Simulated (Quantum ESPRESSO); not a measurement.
# BeSi (Pm-3m): what a setting does to the phonons, part 3 of 7

Aim: how the phonons of BeSi (Pm-3m) move with one setting, and at what cost.

Quantum ESPRESSO 7.5; DFT LDA, scalar-relativistic, plane waves, JTH PAW pseudopotentials.

So far. Step 3 (Relaxation): Little changed from the start: no atom moved by 0.005 Å and no cell edge by 0.1 %. Step 4 (Ground state): The cell stands at 0.0060 GPa, close enough for phonons. The relaxed cell has a = 2.796 Å (conventional setting).

The structure was built from a prototype and need not be the compound's stable phase.

## (12) Response at one wavevector, cutoff 40 Ry

It starts from a fresh copy of the ground state of step 11.

ph.in reads:

```
phonons
&inputph
   prefix = 'x'
   outdir = './tmp'
   fildyn = 's.dyn'
   tr2_ph = 1.0d-18
   alpha_mix(1) = 0.4
   nmix_ph = 8
/
0.500000000000 0.000000000000 0.000000000000
```

Command:

```bash
$ OMP_NUM_THREADS=1 mpirun -n 4 ph.x -nk 4 -in ph.in > ph.out
```

Output:

```text
[banners, grids, parts of the stress and lines that vanish by symmetry left out]
[banner, memory and clock lines left out]
Program PHONON v.7.5

[...]
Exchange-correlation= PW
                           (   1   4   0   0   0   0   0)
[...]
kinetic-energy cutoff     =      40.0000  Ry
     charge density cutoff     =     200.0000  Ry
     Exchange-correlation= PW
                           (   1   4   0   0   0   0   0)
[...]
48 Sym. Ops., with inversion, found
[...]
number of k points=   392  Marzari-Vanderbilt smearing, width (Ry)=  0.0200
[...]
End of band structure calculation
[...]
the Fermi energy is    10.5855 ev
[...]
kinetic-energy cut-off    =      40.0000  Ry
     charge density cut-off    =     200.0000  Ry
     convergence threshold     =      1.0E-18
[...]
Exchange-correlation= PW
                           (   1   4   0   0   0   0   0)
[...]
Convergence has been achieved
     Representation #   2 modes #   2   3
[...]
End of self-consistent calculation
     Convergence has been achieved
     Representation #   3 mode #   4
[...]
End of self-consistent calculation
     Convergence has been achieved
     Representation #   4 modes #   5   6
[...]
End of self-consistent calculation
     Convergence has been achieved
[...]
q = (    0.500000000   0.000000000   0.000000000 )
[...]
freq (    1) =       5.487066 [THz] =     183.028820 [cm-1]
     freq (    2) =       5.487066 [THz] =     183.028820 [cm-1]
     freq (    3) =       7.890744 [THz] =     263.206878 [cm-1]
     freq (    4) =       9.106693 [THz] =     303.766580 [cm-1]
     freq (    5) =       9.557579 [THz] =     318.806503 [cm-1]
     freq (    6) =       9.557579 [THz] =     318.806503 [cm-1]
[...]
Mode symmetry, D_4h(4/mmm) point group:
     freq (   1-   2) =        183.0  [cm-1]   --> E_g  X_5  M_5
     freq (   3-   3) =        263.2  [cm-1]   --> A_1g X_1  M_1
     freq (   4-   4) =        303.8  [cm-1]   --> A_2u X_4' M_4'
     freq (   5-   6) =        318.8  [cm-1]   --> E_u  X_5' M_5'
```

It took 50 s on 4 MPI ranks of Arm Neoverse V1, shared host.

The highest mode lies at 318.8 cm⁻¹, +0.0 from the run before, and the lowest at 183.0 cm⁻¹.

## (13) Response at one wavevector, cutoff 50 Ry

It starts from a fresh copy of the ground state of step 4.

ph.in is that of step 12.

Output:

```text
[banners, grids, parts of the stress and lines that vanish by symmetry left out]
[banner, memory and clock lines left out]
Program PHONON v.7.5

[...]
Exchange-correlation= PW
                           (   1   4   0   0   0   0   0)
[...]
kinetic-energy cutoff     =      50.0000  Ry
     charge density cutoff     =     250.0000  Ry
     Exchange-correlation= PW
                           (   1   4   0   0   0   0   0)
[...]
48 Sym. Ops., with inversion, found
[...]
number of k points=   392  Marzari-Vanderbilt smearing, width (Ry)=  0.0200
[...]
End of band structure calculation
[...]
the Fermi energy is    10.5852 ev
[...]
kinetic-energy cut-off    =      50.0000  Ry
     charge density cut-off    =     250.0000  Ry
     convergence threshold     =      1.0E-18
[...]
Exchange-correlation= PW
                           (   1   4   0   0   0   0   0)
[...]
Convergence has been achieved
     Representation #   2 modes #   2   3
[...]
End of self-consistent calculation
     Convergence has been achieved
     Representation #   3 mode #   4
[...]
End of self-consistent calculation
     Convergence has been achieved
     Representation #   4 modes #   5   6
[...]
End of self-consistent calculation
     Convergence has been achieved
[...]
q = (    0.500000000   0.000000000   0.000000000 )
[...]
freq (    1) =       5.487751 [THz] =     183.051674 [cm-1]
     freq (    2) =       5.487751 [THz] =     183.051674 [cm-1]
     freq (    3) =       7.889374 [THz] =     263.161201 [cm-1]
     freq (    4) =       9.109942 [THz] =     303.874965 [cm-1]
     freq (    5) =       9.564429 [THz] =     319.034998 [cm-1]
     freq (    6) =       9.564429 [THz] =     319.034998 [cm-1]
[...]
Mode symmetry, D_4h(4/mmm) point group:
     freq (   1-   2) =        183.1  [cm-1]   --> E_g  X_5  M_5
     freq (   3-   3) =        263.2  [cm-1]   --> A_1g X_1  M_1
     freq (   4-   4) =        303.9  [cm-1]   --> A_2u X_4' M_4'
     freq (   5-   6) =        319.0  [cm-1]   --> E_u  X_5' M_5'
```

Elapsed: 57 s, on 4 MPI ranks; 3.8 min of CPU time.

The highest mode lies at 319.0 cm⁻¹, +0.2 from the run before, and the lowest at 183.1 cm⁻¹.

## (14) Ground state, cutoff 62 Ry

scf.in reads:

```
&control
   calculation = 'scf'
   prefix = 'x'
   outdir = './tmp'
   pseudo_dir = './pseudo'
   tprnfor = .true.
   tstress = .true.
/
&system
   ibrav = 1
   celldm(1) = 5.28302518
   nat = 2
   ntyp = 2
   ecutwfc = 62.0
   ecutrho = 310.0
   occupations = 'smearing'
   smearing = 'mv'
   degauss = 0.02
/
&electrons
   conv_thr = 1.0d-12
   mixing_beta = 0.7
   electron_maxstep = 100
/
ATOMIC_SPECIES
 Be      9.0122  Be.upf
 Si     28.0850  Si.upf
ATOMIC_POSITIONS crystal
 Be     0.000000000   0.000000000   0.000000000
 Si     0.500000000   0.500000000   0.500000000
K_POINTS automatic
 12 12 12 0 0 0
```

Command:

```bash
$ OMP_NUM_THREADS=1 mpirun -n 4 pw.x -nk 4 -in scf.in > scf.out
```

Output:

```text
[banners, grids, parts of the stress and lines that vanish by symmetry left out]
[banner, memory and clock lines left out]
Program PWSCF v.7.5

[...]
kinetic-energy cutoff     =      62.0000  Ry
     charge density cutoff     =     310.0000  Ry
     scf convergence threshold =      1.0E-12
[...]
Exchange-correlation= SLA PW NOGX NOGC
                           (   1   4   0   0   0   0   0)
[...]
48 Sym. Ops., with inversion, found
[...]
number of k points=    84  Marzari-Vanderbilt smearing, width (Ry)=  0.0200
[...]
End of self-consistent calculation
[...]
the Fermi energy is    10.5850 ev
!    total energy              =     -73.78178814 Ry
[...]
convergence has been achieved in   8 iterations
[...]
atom    1 type  1   force =     0.00000000    0.00000000    0.00000000
     atom    2 type  2   force =     0.00000000    0.00000000    0.00000000
     Total force =     0.000000     Total SCF correction =     0.000000
[...]
total   stress  (Ry/bohr**3)                   (kbar)     P=        0.97
[...]
XML data file, charge density, pseudopotentials, collected wavefunctions
```

Run time: 5.1 s. Hardware: 4 MPI ranks; 20 s of CPU time.

## (15) Response at one wavevector, cutoff 62 Ry

It starts from a fresh copy of the ground state of step 14.

ph.in is that of step 13.

Command:

```bash
$ OMP_NUM_THREADS=1 mpirun -n 4 ph.x -nk 4 -in ph.in > ph.out
```

Output:

```text
[banners, grids, parts of the stress and lines that vanish by symmetry left out]
[banner, memory and clock lines left out]
Program PHONON v.7.5

[...]
Exchange-correlation= PW
                           (   1   4   0   0   0   0   0)
[...]
kinetic-energy cutoff     =      62.0000  Ry
     charge density cutoff     =     310.0000  Ry
     Exchange-correlation= PW
                           (   1   4   0   0   0   0   0)
[...]
48 Sym. Ops., with inversion, found
[...]
number of k points=   392  Marzari-Vanderbilt smearing, width (Ry)=  0.0200
[...]
End of band structure calculation
[...]
the Fermi energy is    10.5850 ev
[...]
kinetic-energy cut-off    =      62.0000  Ry
     charge density cut-off    =     310.0000  Ry
     convergence threshold     =      1.0E-18
[...]
Exchange-correlation= PW
                           (   1   4   0   0   0   0   0)
[...]
Convergence has been achieved
     Representation #   2 modes #   2   3
[...]
End of self-consistent calculation
     Convergence has been achieved
     Representation #   3 mode #   4
[...]
End of self-consistent calculation
     Convergence has been achieved
     Representation #   4 modes #   5   6
[...]
End of self-consistent calculation
     Convergence has been achieved
[...]
q = (    0.500000000   0.000000000   0.000000000 )
[...]
freq (    1) =       5.488361 [THz] =     183.072001 [cm-1]
     freq (    2) =       5.488361 [THz] =     183.072001 [cm-1]
     freq (    3) =       7.891687 [THz] =     263.238345 [cm-1]
     freq (    4) =       9.111959 [THz] =     303.942244 [cm-1]
     freq (    5) =       9.569168 [THz] =     319.193095 [cm-1]
     freq (    6) =       9.569168 [THz] =     319.193095 [cm-1]
[...]
Mode symmetry, D_4h(4/mmm) point group:
     freq (   1-   2) =        183.1  [cm-1]   --> E_g  X_5  M_5
     freq (   3-   3) =        263.2  [cm-1]   --> A_1g X_1  M_1
     freq (   4-   4) =        303.9  [cm-1]   --> A_2u X_4' M_4'
     freq (   5-   6) =        319.2  [cm-1]   --> E_u  X_5' M_5'
```

Wall time 90 s (4 MPI ranks); 6 min of CPU time.

The highest mode lies at 319.2 cm⁻¹, +0.2 from the run before, and the lowest at 183.1 cm⁻¹.

## (16) The series together: ecutwfc

No sum rule. Series, by row:

```tsv
ecutwfc (Ry)	mode 1 (cm⁻¹)	mode 2 (cm⁻¹)	mode 3 (cm⁻¹)	mode 4 (cm⁻¹)	mode 5 (cm⁻¹)	mode 6 (cm⁻¹)	pressure (GPa)	CPU time (s)
18	188.4	188.4	270	288.3	314.3	314.3	-83.13	49.4
25	183.5	183.5	263.9	306.1	319.7	319.7	-14.51	113.4
32	183	183	263.1	303.4	318.8	318.8	-1.43	89.8
40	183	183	263.2	303.8	318.8	318.8	0.25	210.4
50	183.1	183.1	263.2	303.9	319	319	0.01	238.6
62	183.1	183.1	263.2	303.9	319.2	319.2	0.1	380.3
```

Shifts of the modes along the series. Table of frequency less that of the tightest run by ecutwfc:

```tsv
ecutwfc (Ry)	mode 1 (cm⁻¹)	mode 3 (cm⁻¹)	mode 4 (cm⁻¹)	mode 5 (cm⁻¹)
18.0	5.34	6.74	-15.6	-4.92
25.0	0.41	0.62	2.19	0.55
32.0	-0.08	-0.1	-0.52	-0.42
40.0	-0.04	-0.03	-0.17	-0.38
50.0	-0.02	-0.08	-0.07	-0.16
62.0	0	0	0	0
```

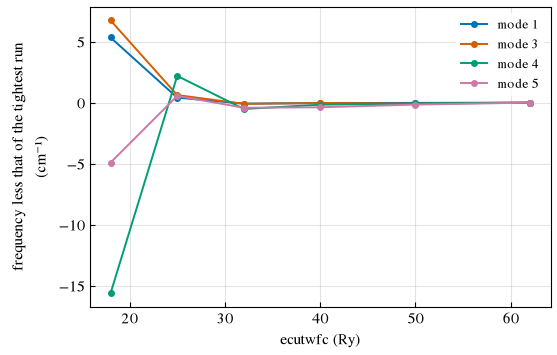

Frequency less that of the tightest run against ecutwfc.

The modes lie up to 15.6 cm⁻¹ from the reference run of the series, and 0.16 cm⁻¹ in the run next to it.

## (17) Self-consistent run for the response, k mesh 2×2×2

scf.in: that of step 14 with these lines changed.

```diff
@@ -13,4 +13,4 @@
    ntyp = 2
-   ecutwfc = 62.0
-   ecutrho = 310.0
+   ecutwfc = 50.0
+   ecutrho = 250.0
    occupations = 'smearing'
@@ -31,2 +31,2 @@
 K_POINTS automatic
- 12 12 12 0 0 0
+ 2 2 2 0 0 0
```

Command:

```bash
$ OMP_NUM_THREADS=1 mpirun -n 4 pw.x -nk 4 -in scf.in > scf.out
```

Output:

```text
[banners, grids, parts of the stress and lines that vanish by symmetry left out]
[banner, memory and clock lines left out]
Program PWSCF v.7.5

[...]
kinetic-energy cutoff     =      50.0000  Ry
     charge density cutoff     =     250.0000  Ry
     scf convergence threshold =      1.0E-12
[...]
Exchange-correlation= SLA PW NOGX NOGC
                           (   1   4   0   0   0   0   0)
[...]
48 Sym. Ops., with inversion, found
[...]
number of k points=     4  Marzari-Vanderbilt smearing, width (Ry)=  0.0200
[...]
End of self-consistent calculation
[...]
the Fermi energy is     9.2748 ev
!    total energy              =     -73.87539887 Ry
[...]
convergence has been achieved in  10 iterations
[...]
atom    1 type  1   force =     0.00000000    0.00000000    0.00000000
     atom    2 type  2   force =     0.00000000    0.00000000    0.00000000
     Total force =     0.000000     Total SCF correction =     0.000000
[...]
total   stress  (Ry/bohr**3)                   (kbar)     P=      -48.51
[...]
XML data file, charge density, pseudopotentials, collected wavefunctions
```

The job ended after 1.2 s (4 MPI ranks; 4.3 s of CPU time).

## (18) Response at one wavevector, k mesh 2×2×2

The response is a sum over the zone, so the k mesh is scanned at a fixed cell.

It starts from a fresh copy of the ground state of step 17.

ph.in is that of step 15.

Command:

```bash
$ OMP_NUM_THREADS=1 mpirun -n 4 ph.x -nk 4 -in ph.in > ph.out
```

Output:

```text
[banners, grids, parts of the stress and lines that vanish by symmetry left out]
[banner, memory and clock lines left out]
Program PHONON v.7.5

[...]
Exchange-correlation= PW
                           (   1   4   0   0   0   0   0)
[...]
kinetic-energy cutoff     =      50.0000  Ry
     charge density cutoff     =     250.0000  Ry
     Exchange-correlation= PW
                           (   1   4   0   0   0   0   0)
[...]
48 Sym. Ops., with inversion, found
[...]
number of k points=    12  Marzari-Vanderbilt smearing, width (Ry)=  0.0200
[...]
End of band structure calculation
[...]
the Fermi energy is     9.2748 ev
[...]
kinetic-energy cut-off    =      50.0000  Ry
     charge density cut-off    =     250.0000  Ry
     convergence threshold     =      1.0E-18
[...]
Exchange-correlation= PW
                           (   1   4   0   0   0   0   0)
[...]
Convergence has been achieved
     Representation #   2 modes #   2   3
[...]
End of self-consistent calculation
     Convergence has been achieved
     Representation #   3 mode #   4
[...]
End of self-consistent calculation
     Convergence has been achieved
     Representation #   4 modes #   5   6
[...]
End of self-consistent calculation
     Convergence has been achieved
[...]
q = (    0.500000000   0.000000000   0.000000000 )
[...]
freq (    1) =       8.147696 [THz] =     271.777873 [cm-1]
     freq (    2) =       8.147696 [THz] =     271.777873 [cm-1]
     freq (    3) =       8.349914 [THz] =     278.523164 [cm-1]
     freq (    4) =       8.349914 [THz] =     278.523164 [cm-1]
     freq (    5) =       9.521135 [THz] =     317.590893 [cm-1]
     freq (    6) =      12.614985 [THz] =     420.790614 [cm-1]
[...]
Mode symmetry, D_4h(4/mmm) point group:
     freq (   1-   2) =        271.8  [cm-1]   --> E_g  X_5  M_5
     freq (   3-   4) =        278.5  [cm-1]   --> E_u  X_5' M_5'
     freq (   5-   5) =        317.6  [cm-1]   --> A_2u X_4' M_4'
     freq (   6-   6) =        420.8  [cm-1]   --> A_1g X_1  M_1
```

Run time: 5.2 s. Hardware: 4 MPI ranks.

## (19) Self-consistent run for the response, k mesh 4×4×4

scf.in: that of step 17 with these lines changed.

```diff
@@ -31,2 +31,2 @@
 K_POINTS automatic
- 2 2 2 0 0 0
+ 4 4 4 0 0 0
```

Command:

```bash
$ OMP_NUM_THREADS=1 mpirun -n 4 pw.x -nk 4 -in scf.in > scf.out
```

Output:

```text
[banners, grids, parts of the stress and lines that vanish by symmetry left out]
[banner, memory and clock lines left out]
Program PWSCF v.7.5

[...]
kinetic-energy cutoff     =      50.0000  Ry
     charge density cutoff     =     250.0000  Ry
     scf convergence threshold =      1.0E-12
[...]
Exchange-correlation= SLA PW NOGX NOGC
                           (   1   4   0   0   0   0   0)
[...]
48 Sym. Ops., with inversion, found
[...]
number of k points=    10  Marzari-Vanderbilt smearing, width (Ry)=  0.0200
[...]
End of self-consistent calculation
[...]
the Fermi energy is    10.7150 ev
!    total energy              =     -73.78116244 Ry
[...]
convergence has been achieved in   7 iterations
[...]
atom    1 type  1   force =     0.00000000    0.00000000    0.00000000
     atom    2 type  2   force =     0.00000000    0.00000000    0.00000000
     Total force =     0.000000     Total SCF correction =     0.000000
[...]
total   stress  (Ry/bohr**3)                   (kbar)     P=       60.00
[...]
XML data file, charge density, pseudopotentials, collected wavefunctions
```

Run time: 1.3 s. Hardware: 4 MPI ranks; 4.8 s of CPU time.

## (20) Response at one wavevector, k mesh 4×4×4

It starts from a fresh copy of the ground state of step 19.

ph.in is that of step 18.

Command:

```bash
$ OMP_NUM_THREADS=1 mpirun -n 4 ph.x -nk 4 -in ph.in > ph.out
```

Output:

```text
[banners, grids, parts of the stress and lines that vanish by symmetry left out]
[banner, memory and clock lines left out]
Program PHONON v.7.5

[...]
Exchange-correlation= PW
                           (   1   4   0   0   0   0   0)
[...]
kinetic-energy cutoff     =      50.0000  Ry
     charge density cutoff     =     250.0000  Ry
     Exchange-correlation= PW
                           (   1   4   0   0   0   0   0)
[...]
48 Sym. Ops., with inversion, found
[...]
number of k points=    36  Marzari-Vanderbilt smearing, width (Ry)=  0.0200
[...]
End of band structure calculation
[...]
the Fermi energy is    10.7150 ev
[...]
kinetic-energy cut-off    =      50.0000  Ry
     charge density cut-off    =     250.0000  Ry
     convergence threshold     =      1.0E-18
[...]
Exchange-correlation= PW
                           (   1   4   0   0   0   0   0)
[...]
Convergence has been achieved
     Representation #   2 modes #   2   3
[...]
End of self-consistent calculation
     Convergence has been achieved
     Representation #   3 mode #   4
[...]
End of self-consistent calculation
     Convergence has been achieved
     Representation #   4 modes #   5   6
[...]
End of self-consistent calculation
     Convergence has been achieved
[...]
q = (    0.500000000   0.000000000   0.000000000 )
[...]
freq (    1) =       6.379635 [THz] =     212.801725 [cm-1]
     freq (    2) =       6.379635 [THz] =     212.801725 [cm-1]
     freq (    3) =       6.746199 [THz] =     225.028975 [cm-1]
     freq (    4) =       8.606205 [THz] =     287.072111 [cm-1]
     freq (    5) =       8.606205 [THz] =     287.072111 [cm-1]
     freq (    6) =      12.177675 [THz] =     406.203520 [cm-1]
[...]
Mode symmetry, D_4h(4/mmm) point group:
     freq (   1-   2) =        212.8  [cm-1]   --> E_g  X_5  M_5
     freq (   3-   3) =        225.0  [cm-1]   --> A_1g X_1  M_1
     freq (   4-   5) =        287.1  [cm-1]   --> E_u  X_5' M_5'
     freq (   6-   6) =        406.2  [cm-1]   --> A_2u X_4' M_4'
```

Elapsed: 8.2 s, on 4 MPI ranks.

## (21) Ground state, k mesh 6×6×6

scf.in: that of step 19 with these lines changed.

```diff
@@ -31,2 +31,2 @@
 K_POINTS automatic
- 4 4 4 0 0 0
+ 6 6 6 0 0 0
```

Command:

```bash
$ OMP_NUM_THREADS=1 mpirun -n 4 pw.x -nk 4 -in scf.in > scf.out
```

Output:

```text
[banners, grids, parts of the stress and lines that vanish by symmetry left out]
[banner, memory and clock lines left out]
Program PWSCF v.7.5

[...]
kinetic-energy cutoff     =      50.0000  Ry
     charge density cutoff     =     250.0000  Ry
     scf convergence threshold =      1.0E-12
[...]
Exchange-correlation= SLA PW NOGX NOGC
                           (   1   4   0   0   0   0   0)
[...]
48 Sym. Ops., with inversion, found
[...]
number of k points=    20  Marzari-Vanderbilt smearing, width (Ry)=  0.0200
[...]
End of self-consistent calculation
[...]
the Fermi energy is    10.3702 ev
!    total energy              =     -73.77637685 Ry
[...]
convergence has been achieved in   8 iterations
[...]
atom    1 type  1   force =     0.00000000    0.00000000    0.00000000
     atom    2 type  2   force =     0.00000000    0.00000000    0.00000000
     Total force =     0.000000     Total SCF correction =     0.000000
[...]
total   stress  (Ry/bohr**3)                   (kbar)     P=       -5.30
[...]
XML data file, charge density, pseudopotentials, collected wavefunctions
```

The job ended after 1.5 s (4 MPI ranks).

## (22) Response at one wavevector, k mesh 6×6×6

It starts from a fresh copy of the ground state of step 21.

ph.in is that of step 20.

Command:

```bash
$ OMP_NUM_THREADS=1 mpirun -n 4 ph.x -nk 4 -in ph.in > ph.out
```

Output:

```text
[banners, grids, parts of the stress and lines that vanish by symmetry left out]
[banner, memory and clock lines left out]
Program PHONON v.7.5

[...]
Exchange-correlation= PW
                           (   1   4   0   0   0   0   0)
[...]
kinetic-energy cutoff     =      50.0000  Ry
     charge density cutoff     =     250.0000  Ry
     Exchange-correlation= PW
                           (   1   4   0   0   0   0   0)
[...]
48 Sym. Ops., with inversion, found
[...]
number of k points=    80  Marzari-Vanderbilt smearing, width (Ry)=  0.0200
[...]
End of band structure calculation
[...]
the Fermi energy is    10.3702 ev
[...]
kinetic-energy cut-off    =      50.0000  Ry
     charge density cut-off    =     250.0000  Ry
     convergence threshold     =      1.0E-18
[...]
Exchange-correlation= PW
                           (   1   4   0   0   0   0   0)
[...]
Convergence has been achieved
     Representation #   2 modes #   2   3
[...]
End of self-consistent calculation
     Convergence has been achieved
     Representation #   3 mode #   4
[...]
End of self-consistent calculation
     Convergence has been achieved
     Representation #   4 modes #   5   6
[...]
End of self-consistent calculation
     Convergence has been achieved
[...]
q = (    0.500000000   0.000000000   0.000000000 )
[...]
freq (    1) =      -3.797278 [THz] =    -126.663564 [cm-1]
     freq (    2) =       4.643192 [THz] =     154.880199 [cm-1]
     freq (    3) =       4.643192 [THz] =     154.880199 [cm-1]
     freq (    4) =       6.450118 [THz] =     215.152777 [cm-1]
     freq (    5) =       8.768588 [THz] =     292.488626 [cm-1]
     freq (    6) =       8.768588 [THz] =     292.488626 [cm-1]
[...]
Mode symmetry, D_4h(4/mmm) point group:
     freq (   1-   1) =       -126.7  [cm-1]   --> A_2u X_4' M_4'
     freq (   2-   3) =        154.9  [cm-1]   --> E_g  X_5  M_5
     freq (   4-   4) =        215.2  [cm-1]   --> A_1g X_1  M_1
     freq (   5-   6) =        292.5  [cm-1]   --> E_u  X_5' M_5'
```

Run time: 14 s. Hardware: 4 MPI ranks; 55 s of CPU time.

[end of part 3 of 7]

[Host names and launcher messages were left out of these logs when they were recorded.]

[Logs are printed without paths, hosts, clocks, repeated set-up lines and the standing remarks that a program may print on its own settings, such as how far it seeks lower states.]

[Hosts, paths, dates, database ids (printed as entryN), source tags and the programs' standing remarks are cut or masked in the printed files.]
